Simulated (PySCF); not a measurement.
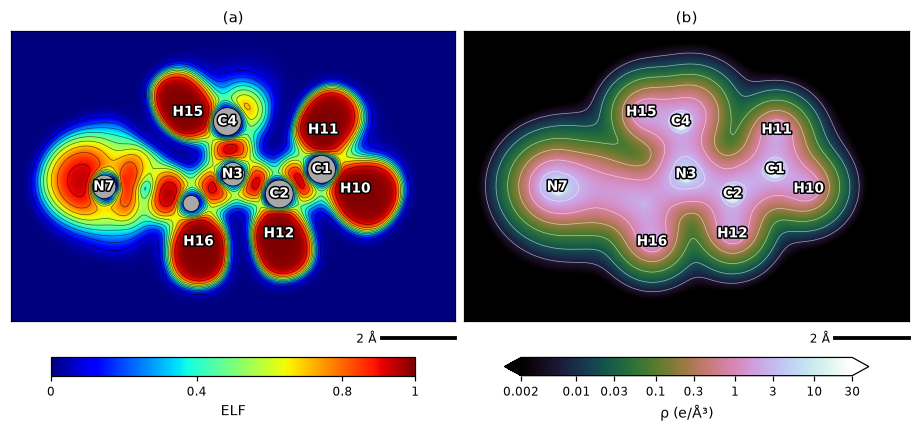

*C₆H₁₂N₂Si (SMILES C=CN(C)[C@H]1C=N[SiH2]C1). (a) electron localisation function; (b) electron density on the plane of atoms H10, C1 and H11. Grey discs cover the atomic cores in the ELF map.*

Geometry: GFN2-xTB.

Level of theory: PBE0/pcSseg-1, SCF density, gas phase, non-relativistic (PySCF 2.14.0).

Input file:

```
{"job": {"kind": "nmr", "xc": "PBE0", "basis": "pcSseg-1"}, "charge": 0, "multiplicity": 1}
C     -3.079994    -0.592385     0.515776
C     -1.829117    -0.978675     0.281697
N     -0.863042    -0.277446    -0.401243
C     -1.145164     1.082477    -0.794713
C      0.522488    -0.627787    -0.229405
C      1.314418    -0.346679    -1.489052
N      2.470019     0.146186    -1.442392
Si     2.966496     0.495569     0.201364
C      1.252182     0.076722     0.935289
H     -3.766752    -1.255871     1.007554
H     -3.466665     0.366632     0.225290
H     -1.499429    -1.958364     0.604151
H     -1.987228     1.090569    -1.489063
H     -1.400436     1.719067     0.061233
H     -0.272994     1.497618    -1.296827
H      0.573715    -1.715661    -0.085562
H      0.861918    -0.603505    -2.442570
H      3.345383     1.899557     0.295059
H      4.014868    -0.431158     0.612282
H      0.709295     0.982597     1.202231
H      1.271120    -0.552521     1.821715
```

Launched as:

```sh
OMP_NUM_THREADS=1 python probes_run.py task.json out
```

What does the map show?

The plane passes through C, N and H nuclei. C–C (1.33 Å): ρ is about 2.3 e/Å³ halfway; the ELF peaks at about 0.95 between the atoms (a short, multiple covalent bond). C–H (1.07 Å): ρ at the midpoint is about 2 e/Å³; the ELF climbs to about 1 towards the hydrogen, as it does in any bond to H: a covalent bond by its length. C–N (1.38 Å): ρ at the midpoint is about 2.2 e/Å³; the ELF peaks at about 0.90 between the atoms, as expected for localised, covalent bonding. C–N (1.44 Å): ρ is about 1.9 e/Å³ halfway; the ELF peaks at about 0.95 between the atoms; localised, covalent bonding. The ELF also peaks beside N7, away from the bonds: lone-pair regions.

Cost: the PBE0/pcSseg-1 NMR shielding run behind this (21 atoms in its input) needed 61 s on one thread of Arm Neoverse V1, with a peak memory of 1 GiB. The host was shared with other jobs, which can slow a run.
